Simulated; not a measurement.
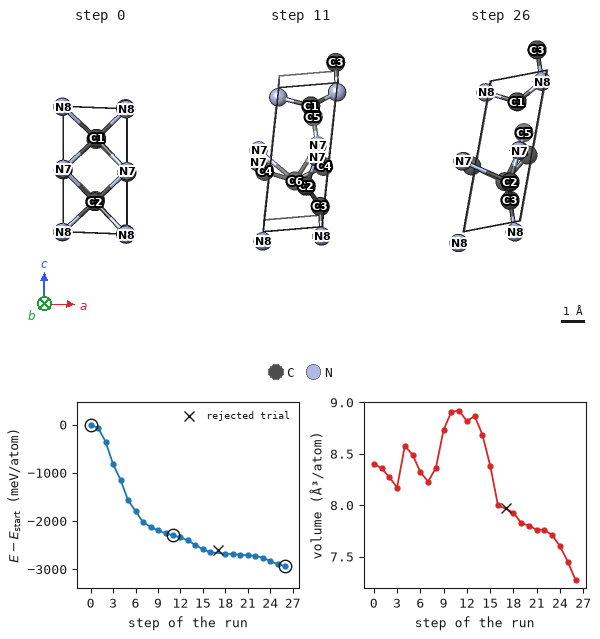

Frames of a relaxation of a crystal of C3N (a generated structure, set up in P1) (coarse preliminary run), marked on the history of the run. Style: ball-and-stick. Shown: the cell of the calculation, along the b axis.

Theory: DFT PBE, scalar-relativistic, plane waves, PAW. (plane-wave cutoff 420 eV; k-point mesh 8 × 6 × 4; occupations gaussian; smearing width 0.2 eV; no spin polarisation; cell and atoms relaxed; force threshold 0.025 eV/Å; at most 60 steps)

Question: What happens along the run?

Answer: The run was cut off at its time limit before the relaxation converged, so the last structure is only a point on the way. The largest move relative to the cell is that of C5, 1.66 Å along [2 3 −1]. By element the largest moves are C 1.66 Å, N 1.06 Å. The drawn cell changes as follows: a 2.798 → 2.514 Å (−10.2 %), b 4.370 → 3.694 Å (−15.5 %), c 5.511 → 6.720 Å (+21.9 %), α 87.0° → 87.5°, β 92.2° → 69.0°, γ 90.2° → 89.1°; the volume changes by −13.5 %. Near-neighbour distances that change, for instance: C6–N8 2.137 → 4.181 Å, C4–C5 3.435 → 1.544 Å, C2–N8 2.053 → 3.671 Å, C1–N7 2.111 → 3.722 Å. New near contacts form, among them: C2–C3 (2.43 → 1.37 Å), C3–C6 (2.52 → 1.45 Å), C4–C5 (3.44 → 1.54 Å), C4–C6 (2.29 → 1.54 Å). The space group stays P1 (No. 1). Over 25 accepted moves (26 points after the start) the energy falls by 2929 meV per atom. Largest force component: 1.5 eV/Å at the start, 3.6 eV/Å at the end. The pressure goes from 0.71 to 8.53 GPa. The line search rejected the trial step at point 17 of the run, counted from 0. From step 0 to 11: C atoms move most (1.05 Å), volume +6.1 %, energy −2297 meV per atom. From step 11 to 26: C5 moves most (1.21 Å), volume −18.5 %, energy −632 meV per atom.
